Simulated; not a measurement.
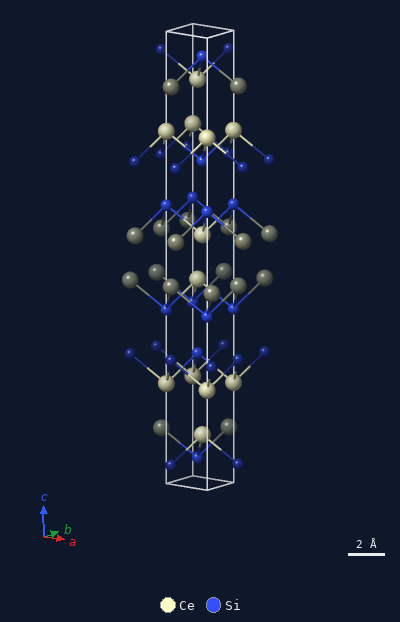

**Figure 1.** The input geometry (ball-and-stick view of the cell 3 times as large as that of the calculation, set on its symmetry axes, seen slightly off an axis; neighbours outside the cell are drawn fainter).

**CeSi: single-point calculation (part 1 of 2)**

CeSi (4 atoms in the cell), computed with DFT, r2SCAN, plane waves, PAW, Ueff = 6 eV on Ce f, no spin polarisation.

The structure is a generated one, with these elements put on the sites of a known structure type; it need not be a known phase. Figures and captions count atoms from 1; the log counts them from 0 in places.

The program's output
```
Warning: crystal.lattice misses the space group found at crystal.symmetry.tolerance 3.0e-4 in a digit that the deck types, which is why this is a warning: making the lattice exact moves one of its numbers by a whole unit of that number's last typed decimal, or more. The operation that it misses by the most changes a squared length by the fraction 2.24e-6. The run uses the lattice that is a stretch of the typed one, with no rotation, onto the one that keeps every operation to a double's rounding (on a very oblique basis the stretch itself rounds by more); the deck's lattice vector that moved farthest moved by 2.33e-6 Å. To run the lattice as typed, set crystal.symmetry.tolerance under 3.10e-7, the least fraction by which an operation that the lattice misses changes a squared length (the same key also sets how far an atom may lie from its image, so lowering it can lose operations that the atoms keep only within it), or set crystal.symmetry.detect: false (a key that needs symmetry detection or time reversal refuses this as the deck is read). crystal.lattice made exact, in Å and degrees: [[3.8385733092688543, 2.886751339213096e-7, 7.433328301445365e-8], [-1.9192869046344838, 1.1081003557010531, 8.606675984291524], [1.9192869046344279, -3.324301855778162, -2.7207821527664906e-8]]. Pasted over the deck's crystal.lattice, beside positions in fractional coordinates, it runs the same cell (given as lengths and angles, that cell in the form's own orientation, a rigid turn of the misfit's size from the one run here, for which a checkpoint.post_process_only pass over this run's state can be refused: where this run relaxes nothing, give such a pass this deck's own crystal.lattice, as typed; behind a relaxation, as crystal.lattice, the state's own cell, identity.cell in its checkpoint.json), and a matrix so pasted ends this notice, except on a very skew basis of the lattice, where the rounding of the pasted numbers themselves can read as a misfit: the cell is then moved again, and that move is told again. The lattice as run is in this notice's lattice.as_run_ang field (Run.prep()["deck_notices"] in Python, the deck_notice line of an events file, deck_notices of dft run --dry-run=json, or deck_notices in record.json in the deck's checkpoint.write directory).
Ce: projections on atomic orbitals take those of the free atom [Kr 4d10] 4f1 5s2 5p6 5d1 6s2, of charge +0.00 (hamiltonian.pseudopotentials.projection_atoms); the dataset's partial waves leave at most 1.4e-5 of an orbital's norm unspanned inside its sphere
Si: projections on atomic orbitals take those of the free atom [Ne] 3s2 3p2, of charge +0.00 (hamiltonian.pseudopotentials.projection_atoms); the dataset's partial waves leave at most 6.1e-8 of an orbital's norm unspanned inside its sphere
band count auto-derived: 35, from the close of a first SCF at 20 (N_el = 32.0; filled up to band 16; 20 by the electrons, moments and atoms)
Engine: dft, x86_64-unknown-linux-gnu
Pseudopotentials: kind: paw
Pseudopotential: Ce, paw, valence charge 12, recommended cutoff 500 eV (meta_gga), Ce.paw
Pseudopotential: Si, paw, valence charge 4, recommended cutoff 500 eV (meta_gga), Si.paw
Functional definition: r2SCAN
  parameter k0 = 0.174
  parameter k1 = 0.065
  parameter a1 = 4.9479
  exchange = r2scan_x(k0 = k0, k1 = k1, a1 = a1)
  correlation = r2scan_c
Crystal: 4 atoms, lattice volume = 109.826 Å³
Basis set: ecut = 500 eV, 2755 PW (Γ), exchange–correlation on 160×375×160 points (125 copies of the dense FFT grid, shifted against one another)
Bands: 20, of which v1, the nominal top of the filled ones, is band 16 counted from 1 (15 counted from 0)
Symmetry: 12 space group operations
Space group: R-3m (ITA 166), of the structure as read, at distance tolerance 1.4e-3 Å
k-points: 32 of 216
Non-local potential: Ce, projectors of the file, l = 0: 3, l = 1: 2, l = 2: 2, l = 3: 3
Non-local potential: Si, projectors of the file, l = 0: 2, l = 1: 2, l = 2: 2
PAW form: soft (Blöchl's): semilocal exchange-correlation on the pseudo side does not see the compensation charge
PAW frozen core: Ce, regenerated for the run's functional (the file was generated under x = pbe(κ = 0.804, μ = 0.2195149727645171), c = pbe(β = 0.06672455060314922))
PAW frozen core: Si, regenerated for the run's functional (the file was generated under x = pbe(κ = 0.804, μ = 0.2195149727645171), c = pbe(β = 0.06672455060314922))
PAW one-centre angular grid: Ce, 2702 points (default); XC on 160 Gauss nodes
PAW one-centre angular grid: Si, 302 points (default); XC on 160 Gauss nodes
Initial density: superposition of atomic densities (chi_scale 0.1, normalization cell, long waves of neutral atoms under a Hubbard term (reshape's long-wave potential 0.29 eV rms, cloud 3.15 Å wide))
Initial wavefunctions: pseudopotential atomic-orbital guess
Functional: x = r2scan, c = r2scan; τ floored in thin density (d = 2e-4 eV/Å³)
SCF iter   1: F=—  HF=-14462.572732 eV  |F-HF|=—  |Δ(HF+E_count)|=         —  Δρ=1.86e-1  dr2=2.55e1  dr2_τ=1.18e-1  ethr=3.10e-3  ⟨swp⟩=5.7  Hψ=3638  notcnv=0
preconditioner: auto → Kerker (q_TF=auto, 2.221 Å⁻¹)  [metal: Δε(μ)=0.024 eV  Ē_g=4.124 eV  σ=0.100 eV  W_gap=0.06  n_scr=24 (ndim 8)  ℏωp=14.2 eV  f_vac=0.001  D(μ)=3.95/eV (n_scr^D=36)]
SCF iter   2: F=—  HF=-14454.762562 eV  |F-HF|=—  |Δ(HF+E_count)|=    7.81e0  Δρ=4.98e-2  dr2=4.10e0  dr2_τ=4.87e-1  ethr=3.10e-3  ⟨swp⟩=11.0  Hψ=3943  notcnv=0  defer=32
SCF iter   3: F=—  HF=-14454.855954 eV  |F-HF|=—  |Δ(HF+E_count)|=   9.34e-2  Δρ=3.30e-2  dr2=1.28e0  dr2_τ=9.40e-2  ethr=3.10e-3  ⟨swp⟩=3.1  Hψ=1716  notcnv=0
SCF iter   4: F=—  HF=-14455.373906 eV  |F-HF|=—  |Δ(HF+E_count)|=   5.18e-1  Δρ=7.34e-2  dr2=7.93e0  dr2_τ=1.58e-2  ethr=3.10e-3  ⟨swp⟩=5.1  Hψ=2209  notcnv=0  recentre
SCF iter   5: F=—  HF=-14455.301656 eV  |F-HF|=—  |Δ(HF+E_count)|=   7.23e-2  Δρ=5.03e-2  dr2=2.87e0  dr2_τ=1.28e-2  ethr=3.10e-3  ⟨swp⟩=4.2  Hψ=2298  notcnv=0
SCF iter   6: F=—  HF=-14455.162002 eV  |F-HF|=—  |Δ(HF+E_count)|=   1.40e-1  Δρ=3.83e-2  dr2=1.74e0  dr2_τ=1.52e-3  ethr=3.10e-3  ⟨swp⟩=1.0  Hψ=876  notcnv=0
SCF iter   7: F=—  HF=-14455.069071 eV  |F-HF|=—  |Δ(HF+E_count)|=   9.29e-2  Δρ=2.57e-2  dr2=7.95e-1  dr2_τ=4.73e-4  ethr=3.10e-3  ⟨swp⟩=4.2  Hψ=1821  notcnv=0
SCF iter   8: F=—  HF=-14455.041349 eV  |F-HF|=—  |Δ(HF+E_count)|=   2.77e-2  Δρ=1.56e-2  dr2=2.89e-1  dr2_τ=2.99e-3  ethr=2.48e-3  ⟨swp⟩=1.0  Hψ=856  notcnv=0
SCF iter   9: F=—  HF=-14455.053995 eV  |F-HF|=—  |Δ(HF+E_count)|=   1.26e-2  Δρ=1.25e-2  dr2=1.89e-1  dr2_τ=6.09e-4  ethr=9.04e-4  ⟨swp⟩=2.7  Hψ=944  notcnv=0
SCF iter  10: F=—  HF=-14455.047416 eV  |F-HF|=—  |Δ(HF+E_count)|=   6.58e-3  Δρ=2.33e-3  dr2=4.58e-3  dr2_τ=7.80e-5  ethr=5.91e-4  ⟨swp⟩=2.0  Hψ=879  notcnv=0
SCF iter  11: F=—  HF=-14455.039664 eV  |F-HF|=—  |Δ(HF+E_count)|=   7.75e-3  Δρ=1.62e-3  dr2=2.66e-3  dr2_τ=5.65e-5  ethr=1.43e-5  ⟨swp⟩=4.7  Hψ=1330  notcnv=0
SCF iter  12: F=—  HF=-14455.036639 eV  |F-HF|=—  |Δ(HF+E_count)|=   3.02e-3  Δρ=3.84e-3  dr2=1.97e-2  dr2_τ=6.56e-5  ethr=8.32e-6  ⟨swp⟩=4.4  Hψ=1491  notcnv=0  recentre
SCF iter  13: F=—  HF=-14455.035133 eV  |F-HF|=—  |Δ(HF+E_count)|=   1.51e-3  Δρ=3.31e-3  dr2=1.40e-2  dr2_τ=4.16e-5  ethr=8.32e-6  ⟨swp⟩=1.4  Hψ=708  notcnv=0
SCF iter  14: F=—  HF=-14455.029133 eV  |F-HF|=—  |Δ(HF+E_count)|=   6.00e-3  Δρ=9.29e-4  dr2=1.33e-3  dr2_τ=2.30e-5  ethr=8.32e-6  ⟨swp⟩=5.0  Hψ=1276  notcnv=0
SCF iter  15: F=—  HF=-14455.029687 eV  |F-HF|=—  |Δ(HF+E_count)|=   5.54e-4  Δρ=1.07e-3  dr2=1.24e-3  dr2_τ=8.32e-6  ethr=4.16e-6  ⟨swp⟩=2.7  Hψ=893  notcnv=0
SCF iter  16: F=—  HF=-14455.028287 eV  |F-HF|=—  |Δ(HF+E_count)|=   1.40e-3  Δρ=7.07e-4  dr2=6.72e-4  dr2_τ=2.05e-5  ethr=3.87e-6  ⟨swp⟩=4.6  Hψ=1125  notcnv=0
SCF iter  17: F=—  HF=-14455.027568 eV  |F-HF|=—  |Δ(HF+E_count)|=   7.19e-4  Δρ=1.59e-3  dr2=2.88e-3  dr2_τ=3.73e-6  ethr=2.10e-6  ⟨swp⟩=6.6  Hψ=2123  notcnv=0
SCF iter  18: F=—  HF=-14455.027461 eV  |F-HF|=—  |Δ(HF+E_count)|=   1.07e-4  Δρ=4.06e-4  dr2=2.38e-4  dr2_τ=2.82e-7  ethr=2.10e-6  ⟨swp⟩=4.4  Hψ=1628  notcnv=0
SCF iter  19: F=—  HF=-14455.027475 eV  |F-HF|=—  |Δ(HF+E_count)|=   1.44e-5  Δρ=2.51e-4  dr2=7.86e-5  dr2_τ=1.67e-7  ethr=7.44e-7  ⟨swp⟩=5.5  Hψ=1398  notcnv=0
SCF iter  20: F=—  HF=-14455.027456 eV  |F-HF|=—  |Δ(HF+E_count)|=   1.89e-5  Δρ=3.66e-5  dr2=1.57e-6  dr2_τ=1.25e-8  ethr=2.46e-7  ⟨swp⟩=3.6  Hψ=1091  notcnv=0
SCF iter  21: F=—  HF=-14455.027456 eV  |F-HF|=—  |Δ(HF+E_count)|=   4.94e-8  Δρ=2.45e-5  dr2=7.14e-7  dr2_τ=1.75e-9  ethr=4.92e-9  ⟨swp⟩=8.1  Hψ=1974  notcnv=0
SCF iter  22: F=—  HF=-14455.027457 eV  |F-HF|=—  |Δ(HF+E_count)|=   6.34e-7  Δρ=2.32e-5  dr2=6.45e-7  dr2_τ=2.90e-9  ethr=2.23e-9  ⟨swp⟩=6.7  Hψ=2201  notcnv=0
SCF iter  23: F=—  HF=-14455.027457 eV  |F-HF|=—  |Δ(HF+E_count)|=   1.14e-7  Δρ=1.50e-5  dr2=2.73e-7  dr2_τ=2.01e-9  ethr=2.02e-9  ⟨swp⟩=2.8  Hψ=786  notcnv=0
SCF iter  24: F=-14455.027458 eV  HF=-14455.027458 eV  |F-HF|=1.17e-8  |Δ(HF+E_count)|=   7.25e-7  Δρ=2.95e-6  dr2=1.30e-8  dr2_τ=3.81e-10  ethr=3.13e-10  ⟨swp⟩=7.6  Hψ=4407  notcnv=0
SCF 1, on 20 bands, converged in 24 iterations: F = -14455.027458 eV; the run's SCF on all bands comes behind
  greatest PAW one-centre occupation: 0.946 electrons in one spin orbital (limit 2), on the Ce atom at site 1 (counted from 0), in its partial waves of l = 0
Following the negative reading down, search 1: the free energy F (with its fill's electron-count term) along its direction. At the converged state itself: F - F(close) = -1.019e-10 eV
  point 1 (+, 4.0e-4 eV away): F - F(close) = -8.571e-4 eV
  point 2 (+, 1.6e-3 eV away): F - F(close) = -3.566e-3 eV
  point 3 (+, 6.4e-3 eV away): F - F(close) = -1.491e-2 eV
  point 4 (+, 2.6e-2 eV away): F - F(close) = -6.008e-2 eV
  point 5 (+, 1.0e-1 eV away): F - F(close) = -1.610e-1 eV
  point 6 (+, 4.1e-1 eV away): F - F(close) = +1.057e0 eV
  point 7 (-, 6.4e-3 eV away): F - F(close) = -9.899e-3 eV
  point 8 (-, 2.6e-2 eV away): F - F(close) = -2.419e-2 eV
  point 9 (-, 1.0e-1 eV away): F - F(close) = +3.212e-2 eV
Initial density: handed on by an earlier stage of this run
Initial wavefunctions: those handed on with the density
SCF iter   1: F=—  HF=-14456.621144 eV  |F-HF|=—  |Δ(HF+E_count)|=         —  Δρ=7.50e-2  dr2=1.36e1  dr2_τ=5.54e-2  ethr=3.10e-3  ⟨swp⟩=10.2  Hψ=4331  notcnv=0
preconditioner: auto → Kerker (q_TF=auto, 2.221 Å⁻¹)  [metal: Δε(μ)=0.003 eV  Ē_g=9.892 eV  σ=0.100 eV  W_gap=0.01  n_scr=24 (ndim 8)  ℏωp=18.7 eV  f_vac=0.002  D(μ)=6.99/eV (n_scr^D=74)]
SCF iter   2: F=—  HF=-14456.963957 eV  |F-HF|=—  |Δ(HF+E_count)|=   3.43e-1  Δρ=1.40e-1  dr2=2.20e1  dr2_τ=1.49e-1  ethr=3.10e-3  ⟨swp⟩=6.6  Hψ=2009  notcnv=0  defer=5  recentre
SCF iter   3: F=—  HF=-14455.772063 eV  |F-HF|=—  |Δ(HF+E_count)|=    1.19e0  Δρ=1.27e-2  dr2=5.31e-1  dr2_τ=6.85e-2  ethr=3.10e-3  ⟨swp⟩=2.8  Hψ=1684  notcnv=0
SCF iter   4: F=—  HF=-14456.000293 eV  |F-HF|=—  |Δ(HF+E_count)|=   2.28e-1  Δρ=3.46e-2  dr2=1.13e0  dr2_τ=5.21e-3  ethr=1.66e-3  ⟨swp⟩=2.4  Hψ=906  notcnv=0  recentre
SCF iter   5: F=—  HF=-14455.986011 eV  |F-HF|=—  |Δ(HF+E_count)|=   1.43e-2  Δρ=3.59e-2  dr2=1.37e0  dr2_τ=2.41e-3  ethr=1.66e-3  ⟨swp⟩=2.9  Hψ=865  notcnv=0
SCF iter   6: F=—  HF=-14456.129334 eV  |F-HF|=—  |Δ(HF+E_count)|=   1.43e-1  Δρ=2.54e-2  dr2=8.70e-1  dr2_τ=2.13e-3  ethr=1.66e-3  ⟨swp⟩=4.8  Hψ=1445  notcnv=0
SCF iter   7: F=—  HF=-14456.156635 eV  |F-HF|=—  |Δ(HF+E_count)|=   2.73e-2  Δρ=2.18e-2  dr2=5.98e-1  dr2_τ=1.22e-3  ethr=1.66e-3  ⟨swp⟩=2.0  Hψ=880  notcnv=0
SCF iter   8: F=—  HF=-14456.304056 eV  |F-HF|=—  |Δ(HF+E_count)|=   1.47e-1  Δρ=6.40e-3  dr2=3.85e-2  dr2_τ=1.02e-3  ethr=1.66e-3  ⟨swp⟩=3.3  Hψ=930  notcnv=0
SCF iter   9: F=—  HF=-14456.417112 eV  |F-HF|=—  |Δ(HF+E_count)|=   1.13e-1  Δρ=1.67e-2  dr2=3.61e-1  dr2_τ=9.88e-4  ethr=1.20e-4  ⟨swp⟩=3.9  Hψ=1581  notcnv=0
SCF iter  10: F=—  HF=-14456.471450 eV  |F-HF|=—  |Δ(HF+E_count)|=   5.43e-2  Δρ=7.18e-3  dr2=3.86e-2  dr2_τ=6.31e-4  ethr=1.20e-4  ⟨swp⟩=3.8  Hψ=1486  notcnv=0
SCF iter  11: F=—  HF=-14456.534104 eV  |F-HF|=—  |Δ(HF+E_count)|=   6.27e-2  Δρ=9.80e-3  dr2=1.28e-1  dr2_τ=5.72e-4  ethr=1.20e-4  ⟨swp⟩=3.4  Hψ=1438  notcnv=0
SCF iter  12: F=—  HF=-14456.542159 eV  |F-HF|=—  |Δ(HF+E_count)|=   8.05e-3  Δρ=2.78e-3  dr2=5.65e-3  dr2_τ=1.70e-4  ethr=1.20e-4  ⟨swp⟩=3.2  Hψ=1329  notcnv=0  defer=1
SCF iter  13: F=—  HF=-14456.557324 eV  |F-HF|=—  |Δ(HF+E_count)|=   1.52e-2  Δρ=2.37e-3  dr2=5.33e-3  dr2_τ=4.26e-5  ethr=1.76e-5  ⟨swp⟩=3.0  Hψ=1411  notcnv=0
SCF iter  14: F=—  HF=-14456.565966 eV  |F-HF|=—  |Δ(HF+E_count)|=   8.64e-3  Δρ=9.22e-4  dr2=1.25e-3  dr2_τ=1.08e-5  ethr=1.66e-5  ⟨swp⟩=3.3  Hψ=1463  notcnv=0
SCF iter  15: F=—  HF=-14456.566817 eV  |F-HF|=—  |Δ(HF+E_count)|=   8.51e-4  Δρ=2.81e-4  dr2=2.66e-4  dr2_τ=7.93e-7  ethr=3.91e-6  ⟨swp⟩=2.6  Hψ=1254  notcnv=0
SCF iter  16: F=—  HF=-14456.566909 eV  |F-HF|=—  |Δ(HF+E_count)|=   9.21e-5  Δρ=3.78e-4  dr2=2.07e-4  dr2_τ=3.02e-7  ethr=8.30e-7  ⟨swp⟩=2.5  Hψ=1214  notcnv=0
SCF iter  17: F=—  HF=-14456.566899 eV  |F-HF|=—  |Δ(HF+E_count)|=   1.03e-5  Δρ=9.67e-5  dr2=1.20e-5  dr2_τ=1.97e-8  ethr=6.46e-7  ⟨swp⟩=1.0  Hψ=640  notcnv=0
SCF iter  18: F=—  HF=-14456.566904 eV  |F-HF|=—  |Δ(HF+E_count)|=   5.86e-6  Δρ=7.20e-6  dr2=1.37e-7  dr2_τ=2.82e-9  ethr=3.75e-8  ⟨swp⟩=3.1  Hψ=1398  notcnv=0
SCF iter  19: F=—  HF=-14456.566904 eV  |F-HF|=—  |Δ(HF+E_count)|=   4.51e-8  Δρ=9.12e-6  dr2=1.30e-7  dr2_τ=3.80e-10  ethr=3.13e-10  ⟨swp⟩=8.7  Hψ=4234  notcnv=0
SCF iter  20: F=-14456.566904 eV  HF=-14456.566904 eV  |F-HF|=3.20e-10  |Δ(HF+E_count)|=   3.94e-9  Δρ=5.87e-7  dr2=4.40e-10  dr2_τ=1.55e-11  ethr=3.13e-10  ⟨swp⟩=3.3  Hψ=2541  notcnv=0
SCF 2, on 20 bands, converged in 20 iterations: F = -14456.566904 eV; the run's SCF on all bands comes behind
  greatest PAW one-centre occupation: 0.938 electrons in one spin orbital (limit 2), on the Ce atom at site 1 (counted from 0), in its partial waves of l = 0
The SCF behind sets out from the state of the SCF that stage 1 started: 1.5 eV lower in free energy than the state whose close was followed first; 24 iterations were spent on what was left
The result of the SCF on 20 bands, without a stress, told ahead of the SCF on all bands, whose result is the run's:
SCF converged after 20 iterations
Free energy (F): -14456.566904 eV
Harris-Foulkes:  -14456.566904 eV  (|F-HF|=3.20e-10)
Internal energy: -14456.311204 eV  (E = F + TS)
E sigma→0 (E₀):  -14456.439054 eV
Entropy (-TS):   -0.255700 eV (-63.925 meV/atom)
Fermi energy:    9.482121 eV
```

Timing: the run behind this (4 atoms in its input) needed 82 s (wall time) on one thread (processor not recorded). The program was a development build.
